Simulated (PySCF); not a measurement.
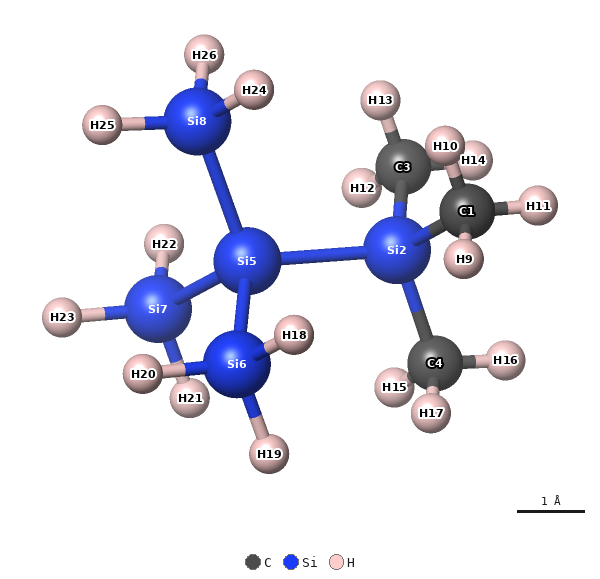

Figure 1. The input geometry of run A (ball-and-stick view, seen at a tilt; atoms are numbered from 1 in the order of the input). Bond lengths as drawn: C–H 1.10 Å, C–Si 1.88 Å, H–Si 1.50 Å and Si–Si 2.34 to 2.35 Å.

## C3H18Si5: one change and its effect

System: C3H18Si5, SMILES C[Si](C)(C)[Si]([SiH3])([SiH3])[SiH3].
Method of run A: TDDFT CAM-B3LYP/def2-SVPD, vertical, IEF-PCM n-hexane (non-equilibrium linear response), core orbitals frozen in the response (PySCF 2.14.0).

The geometry comes from this level: PBE0-D3(BJ)/def2-SVP. Text and figures count atoms from 1; the logs count them from 0 in places.

### Input, run A
```
{"job": {"kind": "uv", "xc": "CAM-B3LYP", "basis": "def2-SVPD", "nstates": 12, "ntriplets": 4, "solvent": "n-hexane"}, "charge": 0, "multiplicity": 1}
C      2.713641    -1.046489     0.374204
Si     1.557160    -0.056618    -0.735604
C      2.195036     1.704506    -0.937157
C      1.396474    -0.888792    -2.417998
Si    -0.568290     0.022503     0.270151
Si    -1.395587    -2.150633     0.533878
Si    -2.033384     1.246556    -1.083216
Si    -0.411398     1.049741     2.366932
H      2.350149    -2.076500     0.512646
H      2.806249    -0.583578     1.368885
H      3.720631    -1.098378    -0.071884
H      1.522103     2.303217    -1.570407
H      2.283275     2.211639     0.036106
H      3.191219     1.699248    -1.409652
H      0.714373    -0.329629    -3.077001
H      2.379900    -0.942900    -2.913649
H      1.008143    -1.914432    -2.320936
H     -0.466261    -2.950076     1.393362
H     -1.495417    -2.824260    -0.799464
H     -2.749800    -2.155036     1.169044
H     -2.136309     0.606547    -2.432788
H     -1.518161     2.640382    -1.265067
H     -3.404025     1.321630    -0.489018
H      0.525967     0.279867     3.244412
H     -1.741704     1.126056     3.046544
H      0.124395     2.439610     2.216428
```

The first line tells a small driver script what to run in PySCF; the rest is the geometry in Å.

Hardware: 8 threads of Intel Xeon @ 2.10GHz (Emerald Rapids), 189 GiB of memory available, shared host.

### Output (run A)
```
coarse grid: 22544 points
cycle   1  E = -1571.7899678245  dE = -1.690e-01  |g| = 4.066e-01  |ddm| = 6.900e+00
cycle   2  E = -1571.8126964362  dE = -2.273e-02  |g| = 3.188e-01  |ddm| = 1.248e+00
cycle   3  E = -1571.8397803362  dE = -2.708e-02  |g| = 3.502e-02  |ddm| = 5.532e-01
cycle   4  E = -1571.8402459910  dE = -4.657e-04  |g| = 8.780e-03  |ddm| = 1.316e-01
cycle   5  E = -1571.8402725124  dE = -2.652e-05  |g| = 1.586e-03  |ddm| = 3.204e-02
cycle   6  E = -1571.8402736265  dE = -1.114e-06  |g| = 4.753e-04  |ddm| = 5.845e-03
final grid: 189952 points
cycle   7  E = -1572.0482187405  dE = -2.619e-05  |g| = 2.880e-03  |ddm| = 8.964e-02
cycle   8  E = -1572.0482194153  dE = -6.748e-07  |g| = 2.552e-03  |ddm| = 1.345e-02
cycle   9  E = -1572.0482210737  dE = -1.658e-06  |g| = 1.092e-04  |ddm| = 4.014e-03
cycle  10  E = -1572.0482210797  dE = -6.086e-09  |g| = 6.108e-05  |ddm| = 8.672e-04
cycle  11  E = -1572.0482210813  dE = -1.553e-09  |g| = 8.812e-06  |ddm| = 2.063e-04
cycle  12  E = -1572.0482210814  dE = -6.685e-11  |g| = 2.781e-06  |ddm| = 5.574e-05
converged SCF energy = -1572.0482210814

Static polarisability (au): isotropic 211.860, principal 210.698 210.729 214.151

Singlet excitations
state   eV       nm        f      main configurations
  1   6.4157    193.3   0.01860   H->L+1 0.62, H->L+2 0.22
  2   6.4159    193.2   0.01864   H->L+2 0.62, H->L+1 0.22
  3   6.5618    188.9   0.00199   H->L+4 0.76
  4   6.5627    188.9   0.00205   H->L+5 0.76
  5   6.6417    186.7   0.00000   H-1->L+1 0.39, H-2->L+2 0.39
  6   6.7595    183.4   0.01030   H->L+3 0.63, H->L 0.10
  7   6.8721    180.4   0.00253   H-1->L+2 0.30, H-2->L+1 0.30, H->L 0.21
  8   6.9463    178.5   0.00882   H-2->L+3 0.20, H-1->L+4 0.15, H-2->L+5 0.14
  9   6.9475    178.5   0.00889   H-1->L+3 0.17, H-1->L+5 0.15, H-2->L+4 0.15
 10   6.9553    178.3   0.09921   H->L 0.45, H->L+3 0.23
 11   6.9949    177.2   0.00006   H-2->L+4 0.27, H-1->L+5 0.25, H-1->L+3 0.11
 12   6.9975    177.2   0.00010   H-2->L+5 0.27, H-1->L+4 0.26, H-2->L+3 0.09

Triplet excitations (Tamm-Dancoff, eV): 5.8800 5.8822 5.9804 6.0191
```

For run B the input was changed thus:
```diff
-"xc": "CAM-B3LYP"
+"xc": "PBE"
```

How does run B compare with run A?

The total energies belong to different methods, so their difference says nothing on which is more stable or more accurate. The HOMO goes from −8.44 to −6.22 eV. The LUMO goes from 0.91 to −0.81 eV. The dipole moment goes from 1.58 to 1.73 D. The lowest excitation goes from 6.42 to 5.44 eV. The strongest computed line goes from 6.96 to 5.76 eV (the strongest in each run, whichever transition that is). The functional changes from CAM-B3LYP to PBE. Exact exchange removes part of the self-interaction error of semilocal functionals, which pushes filled and empty levels apart. The SCF takes 14 iterations against 12. On the same kind of shared host run B took about 0.34 times as long.

### Output (run B)
```
coarse grid: 22544 points
cycle   1  E = -1570.7796096601  dE = -2.341e-01  |g| = 6.969e-01  |ddm| = 7.219e+00
cycle   2  E = -1570.5884187087  dE =  1.912e-01  |g| = 1.055e+00  |ddm| = 2.458e+00
cycle   3  E = -1570.9109289284  dE = -3.225e-01  |g| = 8.423e-02  |ddm| = 1.631e+00
cycle   4  E = -1570.9130281877  dE = -2.099e-03  |g| = 4.422e-02  |ddm| = 3.305e-01
cycle   5  E = -1570.9137617838  dE = -7.336e-04  |g| = 6.787e-03  |ddm| = 1.266e-01
cycle   6  E = -1570.9137799612  dE = -1.818e-05  |g| = 2.115e-03  |ddm| = 2.619e-02
cycle   7  E = -1570.9137818058  dE = -1.845e-06  |g| = 3.789e-04  |ddm| = 6.875e-03
final grid: 189952 points
cycle   8  E = -1571.1721983939  dE = -4.879e-05  |g| = 1.244e-02  |ddm| = 2.348e-01
cycle   9  E = -1571.1721285145  dE =  6.988e-05  |g| = 2.006e-02  |ddm| = 4.395e-02
cycle  10  E = -1571.1722403717  dE = -1.119e-04  |g| = 9.253e-04  |ddm| = 2.798e-02
cycle  11  E = -1571.1722406937  dE = -3.220e-07  |g| = 1.572e-04  |ddm| = 2.746e-03
cycle  12  E = -1571.1722407029  dE = -9.157e-09  |g| = 4.916e-05  |ddm| = 5.713e-04
cycle  13  E = -1571.1722407039  dE = -1.020e-09  |g| = 8.614e-06  |ddm| = 1.671e-04
cycle  14  E = -1571.1722407039  dE = -2.728e-11  |g| = 4.167e-06  |ddm| = 3.059e-05
converged SCF energy = -1571.1722407039

Static polarisability (au): isotropic 225.807, principal 224.356 224.392 228.673

Singlet excitations
state   eV       nm        f      main configurations
  1   5.4385    228.0   0.00192   H->L 0.98
  2   5.4394    227.9   0.00191   H->L+1 0.97
  3   5.7068    217.3   0.00017   H->L+2 0.62, H->L+5 0.26
  4   5.7557    215.4   0.02276   H->L+5 0.71, H->L+2 0.18
  5   5.7699    214.9   0.01661   H->L+3 0.86
  6   5.7719    214.8   0.01650   H->L+4 0.86
  7   5.9464    208.5   0.00307   H-1->L+1 0.46, H-2->L 0.45
  8   6.0029    206.5   0.00103   H-2->L+3 0.60, H-1->L 0.18, H-1->L+2 0.12
  9   6.0034    206.5   0.00125   H-1->L+4 0.57, H-1->L+2 0.19, H-2->L+1 0.18
 10   6.0052    206.5   0.00214   H-2->L+2 0.26, H-2->L+4 0.22, H-1->L+3 0.19
 11   6.0345    205.5   0.00000   H-2->L+1 0.44, H-1->L 0.42
 12   6.1222    202.5   0.00123   H-2->L+2 0.41, H-1->L+3 0.26, H-2->L+4 0.23

Triplet excitations (Tamm-Dancoff, eV): 5.2479 5.2492 5.2684 5.3073
```

### The two runs side by side

```csv
quantity,run A,run B
outcome,converged,converged
total energy (hartree),−1572.048221,−1571.172241
HOMO (eV),−8.44,−6.22
LUMO (eV),0.91,−0.81
dipole moment (D),1.58,1.73
lowest excitation (eV),6.42,5.44
SCF iterations,12,14
strongest computed line (eV),6.96,5.76
basis functions,324,324
wall time (shared host),6.4 min,2.2 min
```
